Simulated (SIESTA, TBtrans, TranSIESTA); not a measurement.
# Green-function transport: 2 W atoms in a Cr chain

How does 2 W atoms in a Cr chain carry current as the voltage rises? The current runs along the third cell vector; the first and last atoms are layers of the leads.

Method: LDA, numerical atomic orbitals (SZP), PseudoDojo norm-conserving files converted to PSML; Green functions with half-infinite leads, in the first sound run; inputs show where later runs differ, in SIESTA 5.4.2, TranSIESTA 5.4.2 and TBtrans 5.4.2.

**1. Starting point**

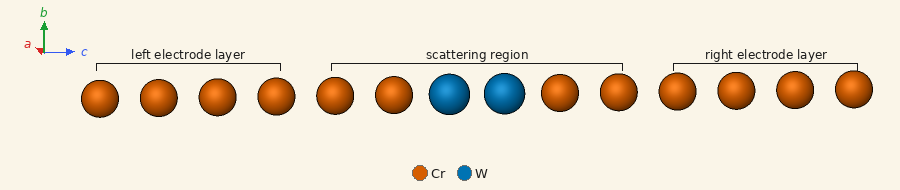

The starting structure, seen from the side, with the c axis across the page (chromium orange, tungsten blue).

The cell holds 14 atoms: 12 Cr and 2 W. Its edges and angles: a = 9.000 Å, b = 9.000 Å, c = 33.174 Å, α = 90.0°, β = 90.0°, γ = 90.0°. Regions: left electrode layer, 4 atoms (4 Cr); scattering region, 6 atoms (4 Cr and 2 W); right electrode layer, 4 atoms (4 Cr). Vacuum lies along a and b. The structure's axis is c.

As a file:

```cif
data_structure
_symmetry_space_group_name_H-M 'P 1'
_symmetry_Int_Tables_number 1
_cell_length_a 9.0000
_cell_length_b 9.0000
_cell_length_c 33.1740
_cell_angle_alpha 90.000
_cell_angle_beta 90.000
_cell_angle_gamma 90.000
_cell_volume 2687.09
loop_
_atom_site_label
_atom_site_type_symbol
_atom_site_fract_x
_atom_site_fract_y
_atom_site_fract_z
_atom_site_occupancy
Cr1 Cr 0.50000 0.50000 0.03617 1
Cr2 Cr 0.50000 0.50000 0.10852 1
Cr3 Cr 0.50000 0.50000 0.18086 1
Cr4 Cr 0.50000 0.50000 0.25321 1
Cr5 Cr 0.50000 0.50000 0.32556 1
Cr6 Cr 0.50000 0.50000 0.39790 1
W7 W 0.50000 0.50000 0.46609 1
W8 W 0.50000 0.50000 0.53391 1
Cr9 Cr 0.50000 0.50000 0.60210 1
Cr10 Cr 0.50000 0.50000 0.67444 1
Cr11 Cr 0.50000 0.50000 0.74679 1
Cr12 Cr 0.50000 0.50000 0.81914 1
Cr13 Cr 0.50000 0.50000 0.89148 1
Cr14 Cr 0.50000 0.50000 0.96383 1
```

**2. Bulk run of the lead**

The half-infinite leads enter through self-energies, which come from the Hamiltonian of one bulk principal layer. This run also gives the lead's Fermi level, to which the junction is matched.

ELEC.fdf

```
SystemLabel ELEC
NumberOfAtoms 4
NumberOfSpecies 2
%block ChemicalSpeciesLabel
  1 24 Cr
  2 74 W
%endblock ChemicalSpeciesLabel
LatticeConstant 1.0 Ang
%block LatticeVectors
  9.000000 0.000000 0.000000
  0.000000 9.000000 0.000000
  0.000000 0.000000 9.600000
%endblock LatticeVectors
AtomicCoordinatesFormat Ang
%block AtomicCoordinatesAndAtomicSpecies
  4.500000 4.500000 1.200000 1
  4.500000 4.500000 3.600000 1
  4.500000 4.500000 6.000000 1
  4.500000 4.500000 8.400000 1
%endblock AtomicCoordinatesAndAtomicSpecies
%block DM.InitSpin
  1 4.00
  2 4.00
  3 4.00
  4 4.00
%endblock DM.InitSpin
XC.Functional LDA
XC.Authors PW92
PAO.BasisSize SZP
PAO.EnergyShift 0.01 Ry
PAO.SplitNorm 0.15
Mesh.Cutoff 300 Ry
ElectronicTemperature 300 K
Spin polarized
MaxSCFIterations 200
SCF.MustConverge true
SCF.DM.Tolerance 0.0001
SCF.H.Tolerance 0.001 eV
SCF.Mixer.Method Pulay
SCF.Mixer.Weight 0.05
SCF.Mixer.History 10
WriteMullikenPop 1
%block kgrid.MonkhorstPack
  1 0 0 0.0
  0 1 0 0.0
  0 0 32 0.0
%endblock kgrid.MonkhorstPack
Diag.ParallelOverK true
TS.HS.Save true
TS.DE.Save true
```

Command:

```console
$ OMP_NUM_THREADS=1 mpirun -n 4 siesta ELEC.fdf > main.lead.out
```

What it wrote:

```text
[set-up: chosen lines alone; mixer, timer, moment and ruler lines and repeats of a warning are left out throughout]
                           *  WELCOME TO SIESTA  *
reinit: Reading from file ELEC.fdf
reinit: System Label: ELEC
Semicore shell(s) with  8 electrons included in the valence for Cr
Semicore shell(s) with  8 electrons included in the valence for W
%block PAO.Basis                 # Define Basis set
# WARNING: This information might be incomplete!
Cr                    5                    # Species label, number of l-shells
 n=3   0   1                         # n, l, Nzeta
   2.614
   1.000
 n=4   0   1                         # n, l, Nzeta
   7.430
   1.000
 n=3   1   1                         # n, l, Nzeta
   2.925
   1.000
 n=4   1   1                         # n, l, Nzeta
   7.430
   1.000
 n=3   2   1                         # n, l, Nzeta
   5.180
   1.000
W                     5                    # Species label, number of l-shells
 n=5   0   1                         # n, l, Nzeta
   2.777
   1.000
 n=6   0   1                         # n, l, Nzeta
   6.641
   1.000
 n=5   1   1                         # n, l, Nzeta
   3.293
   1.000
 n=6   1   1                         # n, l, Nzeta
   6.641
   1.000
 n=5   2   1                         # n, l, Nzeta
   5.635
   1.000
%endblock PAO.Basis
siesta: System type = chain
initatomlists: Number of atoms, orbitals, and projectors:      4    52    72
redata: Spin configuration                          = collinear
redata: Mesh Cutoff                                 =   300.0000 Ry
redata: Max. number of SCF Iter                     =      200
Total number of electrons:    56.000000
siesta: k-grid: Number of k-points = 17
Attempting to read DM from file... Failed...
InitMesh: MESH = 96 x 96 x 108 = 995328
InitMesh: Mesh cutoff (required, used) =   300.000   314.456 Ry
[...]
iscf     Eharris(eV)        E_KS(eV)     FreeEng(eV)     dDmax    Ef(eV) dHmax(eV)
   scf:    1    -9442.164663    -9587.546797    -9587.577510  0.387564 -0.064194 31.053736
   scf:    2    -9670.022569    -9633.558192    -9633.589870  0.310098 -0.890248 18.435376
   scf:    3    -9665.253910    -9652.204087    -9652.216850  0.139670 -2.285670  8.194564
   scf:    4    -9656.186579    -9656.575494    -9656.597375  0.214173 -3.823681  2.484001
   scf:    5    -9656.791506    -9656.686527    -9656.705378  0.006902 -3.731322  2.087909
   scf:    6    -9657.106109    -9656.907238    -9656.914213  0.027761 -3.341895  0.630239
   scf:    7    -9656.924633    -9656.917448    -9656.923845  0.005602 -3.290703  0.347434
   scf:    8    -9656.911934    -9656.917485    -9656.923678  0.005914 -3.210942  0.222107
   scf:    9    -9656.920894    -9656.920411    -9656.926875  0.006253 -3.268149  0.038047
   scf:   10    -9656.920434    -9656.920499    -9656.926893  0.001171 -3.256556  0.034445
   scf:   11    -9656.920566    -9656.920538    -9656.926948  0.000595 -3.257578  0.013274
   scf:   12    -9656.920536    -9656.920537    -9656.926951  0.000062 -3.257955  0.010730
   scf:   13    -9656.920527    -9656.920534    -9656.926956  0.000183 -3.259560  0.000438
   scf:   14    -9656.920531    -9656.920532    -9656.926956  0.000024 -3.259716  0.000138
SCF Convergence by DM+H criterion
max |DM_out - DM_in|         :     0.0000241443
max |H_out - H_in|      (eV) :     0.0001378536
SCF cycle converged after 14 iterations
[...]
siesta: E_KS(eV) =            -9656.9205
[...]
Max    0.000000    constrained
[...]
siesta: Final energy (eV):
siesta:  Band Struct. =   -1777.872552
siesta:       Kinetic =    4296.214645
siesta:       Hartree =    7500.794768
siesta:         Edftu =       0.000000
siesta:       Eso     =       0.000000
siesta:    Ext. field =       0.000000
siesta:         Exch. =   -1312.243718
siesta:         Corr. =    -114.629794
siesta:     Bulk bias =       0.000000
siesta:   Exch.-corr. =   -1426.873513
siesta:  Ion-electron =  -19610.545404
siesta:       Ion-ion =    -416.511030
siesta:       Ekinion =       0.000000
siesta: D3 dispersion =       0.000000
siesta:         Total =   -9656.920532
siesta:         Fermi =      -3.259716
[...]
WARNING: BASIS_ENTHALPY and BASIS_HARRIS_ENTHALPY files are deprecated. They will be removed in future releases.
[...]
Mulliken Atomic Populations:
Atom #   charge [q] valence [e]      Sz [e]  Species
     1    -0.000000   14.000000    5.021014  Cr
     2    -0.000000   14.000000    5.021014  Cr
     3     0.000000   14.000000    5.021014  Cr
     4     0.000000   14.000000    5.021014  Cr
-------------------------------------------
 Total     0.000000               20.084055
[...]
Job completed
Job completed
```

Run time: 4.2 s. Hardware: 4 MPI ranks of Arm Neoverse V1, shared host; peak memory 0.78 GiB.

This step gave:

* free energy: -9656.9270 eV
* Fermi energy: -3.260 eV
* orbitals: 52
* largest coupling past the next principal layer: 0 eV

SIESTA lists orbital radii in bohr. The longest on the lead's atoms, 7.43 bohr, is 3.93 Å, so two such orbitals overlap up to 7.86 Å; the nearest atoms of layers two apart are 12.00 Å apart. The projectors of the pseudopotentials let the Hamiltonian reach a little farther than the overlap.

The open system couples each principal layer to its neighbours alone. The stored Hamiltonian has no element past the next layer.

(Part 1 of 4 ends here.)

[Logs are printed without paths, hosts, clocks, repeated set-up lines and the standing remarks that a program may print on its own settings, such as how far it seeks lower states.]

[Hosts, paths, dates, database ids (printed as entryN), source tags and the programs' standing remarks are cut or masked in the printed files.]

[The hand estimate by Mott's formula is printed only where it lies within 25 % of the full integral.]
